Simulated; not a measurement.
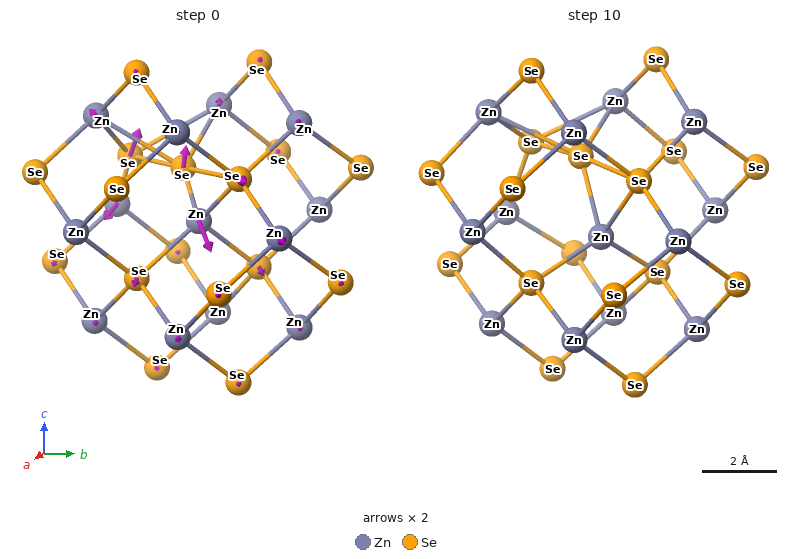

The structure of a defect cell of composition Zn32Se33 (cell charge −1) before (left) and after (right) a relaxation, at one scale. The purple arrows give the displacements, magnified 2 times.

The picture is a ball-and-stick view of the atoms within 5.0 Å of the atom that moves most (axes of the cell of the calculation (origin shifted)), seen slightly off an axis.

The calculation used an electronic-structure code, DFT, PBEsol, PAW, plane waves. Settings: plane-wave cutoff 420 eV; k-point mesh 1 × 1 × 1; mesh shifted by (0.25, 0.25, 0.25); collinear spin; atoms relaxed in a fixed cell; force threshold 0.03 eV/Å; at most 80 steps.

### Summarise the run.

Over 10 geometry steps the energy falls by 19.515 eV per cell of the calculation. The largest force component goes from 40 to 0.0048 eV/Å. A Zn atom moves most: 0.52 Å roughly along [1 1 −2]. By element the largest moves are Zn 0.52 Å, Se 0.47 Å. The cell stays as it was. Near-neighbour distances that change, for instance: Se–Zn 1.554 → 2.384 Å, Se–Zn 1.562 → 2.326 Å, Se–Zn 2.779 → 2.548 Å, Se–Zn 2.737 → 2.532 Å. Bond angles that change, for instance: Zn–Se–Zn 93.1° → 108.8°, Zn–Se–Zn 108.7° → 97.7°, Zn–Se–Se 90.7° → 79.8°. The program noted that the starting moments weren't kept.

Limits of the set-up: the cell is charged, on a uniform background, and energies carry no finite-size correction.

The PBEsol relaxation behind this (65 atoms in its input) took 17 s on one NVIDIA GB200 GPU, with 8 threads of Arm Neoverse V2. Launch command: `dft run in.yaml --threads 8 --pin off --max-ram 118750MiB --runs-dir r --events-out ev --progress --plain --backend cuda --devices 0, --max-vram 170GiB`. The host was shared, so the time is rough. The program was a development build.
